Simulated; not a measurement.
**H$_{4}$OSi···C$_{2}$H$_{4}$: density, localisation and related maps**

Input file:

```
crystal:
  periodic: [false, false, false]
  atoms:
    - {symbol: Si, position_ang: [0.441826, 0.745937, -0.336053]}
    - {symbol: C, position_ang: [-0.004388, -1.357736, 0.037948]}
    - {symbol: C, position_ang: [-1.152534, -0.720698, 0.517249]}
    - {symbol: H, position_ang: [-1.005475, 0.866850, 0.329938]}
    - {symbol: H, position_ang: [-0.157613, 0.452449, -1.657422]}
    - {symbol: H, position_ang: [1.053145, 0.646281, 1.020398]}
    - {symbol: O, position_ang: [1.445466, 1.935483, -0.940426]}
    - {symbol: H, position_ang: [0.724967, -1.731205, 0.743577]}
    - {symbol: H, position_ang: [-0.038986, -1.855563, -0.921480]}
    - {symbol: H, position_ang: [-2.059147, -0.712844, -0.077717]}
    - {symbol: H, position_ang: [-1.295985, -0.587392, 1.583808]}
    - {symbol: H, position_ang: [2.048823, 2.318337, -0.299919]}
basis:
  gaussian: {orbitals: def2-TZVPP}
hamiltonian: {xc: pbe0, dispersion: d4}
output: {orbitals: {seedname: orbitals}}
```

Run with:

```sh
dft run in.yaml --threads 4 --pin off --events-out ev --progress --plain --max-ram 9574MiB
```

A transition-state structure; geometry: PBE0-D4/def2-TZVP.

Method: RKS PBE0-D4/def2-TZVPP.

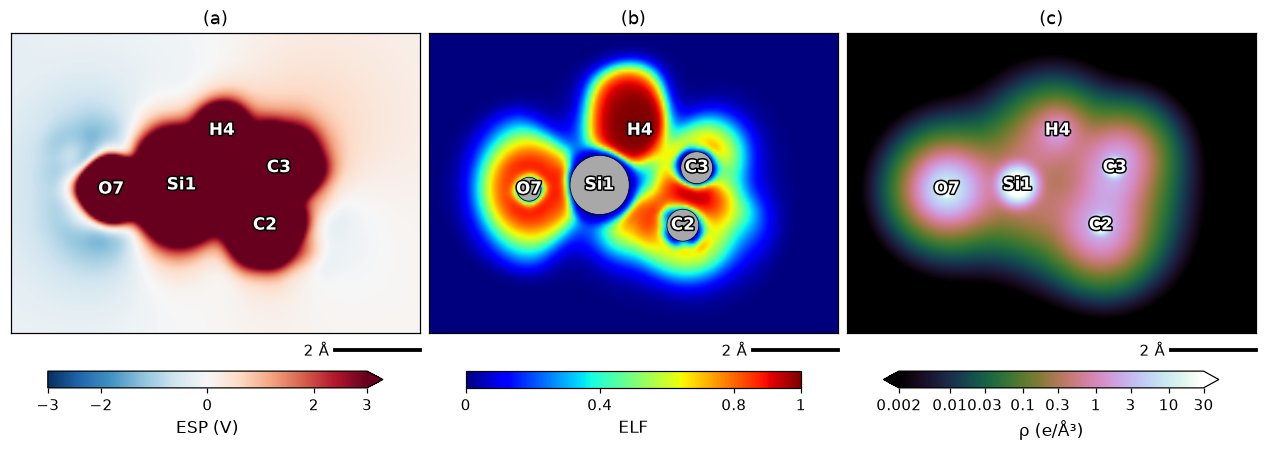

Figure 1. (a) electrostatic potential; (b) electron localisation function; (c) electron density on the plane of atoms H4, Si1 and O7. Grey discs cover the atomic cores in the ELF map.

> Describe what can be read from this map.

- The plane passes through Si, C, H and O nuclei.
- C3···H4 (1.61 Å): the density falls to about 0.59 e/Å³ on the way; the ELF climbs to about 1 towards the hydrogen, as it does in any bond to H.
- C–C (1.40 Å): ρ at the midpoint is about 2.1 e/Å³; the ELF peaks at about 0.95 between the atoms; localised, covalent bonding.
- Si–O (1.67 Å): ρ is about 1.1 e/Å³ halfway; the ELF peaks at about 0.85 between the atoms: a shared but strongly polarised pair.
- The ELF also peaks beside O7, away from the bonds: lone-pair regions.
- Outside the dense part of the complex the potential is most negative (−1.3 V) near O7.

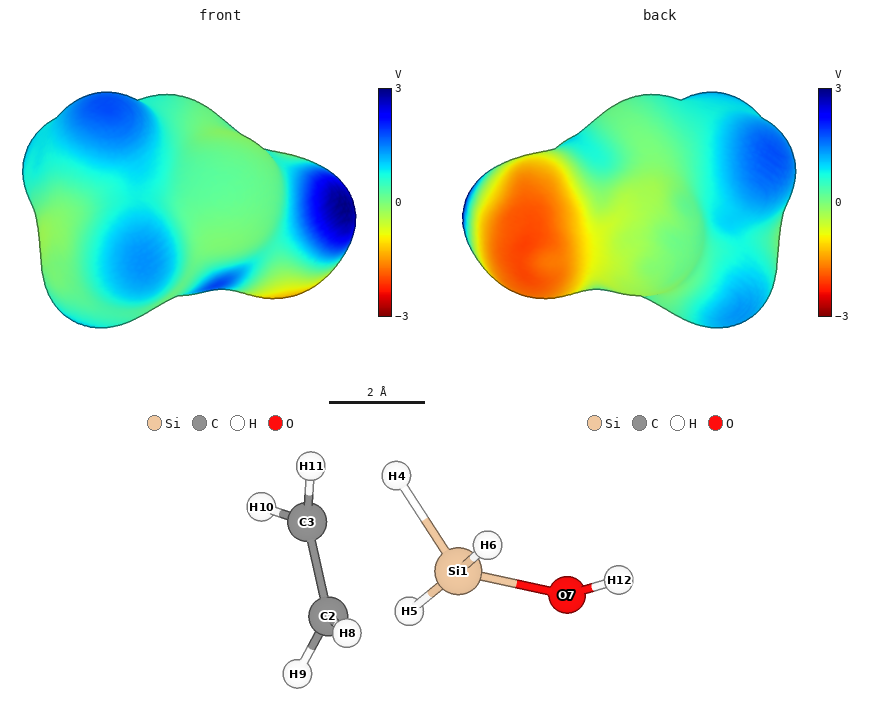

Figure 2. The molecular electrostatic potential painted on the density surface at 0.004 e/bohr³, seen from the front and from behind; the colour scale runs from red (negative) to blue (positive). The bare structure is drawn below in the same view.

> Describe the electrostatic potential map.

The most negative region (about −2.0 V) lies over O7, the most positive (about +2.9 V) over H12. O7 is a likely acceptor of a hydrogen bond.

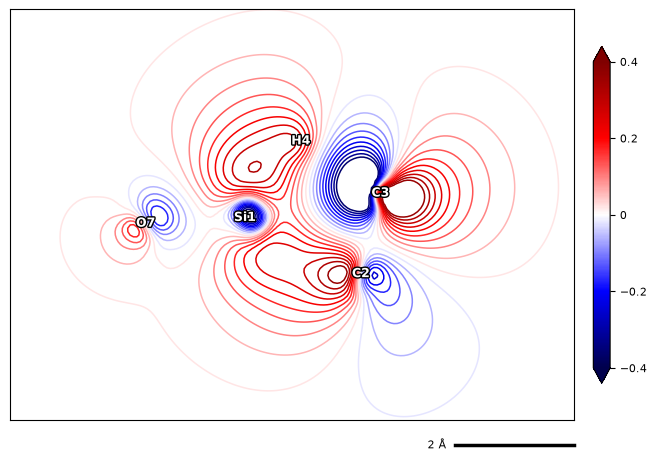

Figure 3. The LUMO on the plane of atoms H4, Si1 and O7 (values in Å⁻³ᐟ²; the overall sign is arbitrary).

> Where does this orbital lie, and at what energy?

It lies mainly on C3 (about 25 %), Si1 (about 25 %), C2 (about 10 %), H6 (about 10 %), H5 (about 10 %) and H4 (about 10 %). Its energy is −0.99 eV.

A run of the PBE0-D4/def2-TZVPP calculation behind this (12 atoms in its input) took 2.6 s (wall time) on 4 threads of Arm Neoverse V1. The host was shared with other jobs. The program was a development build.
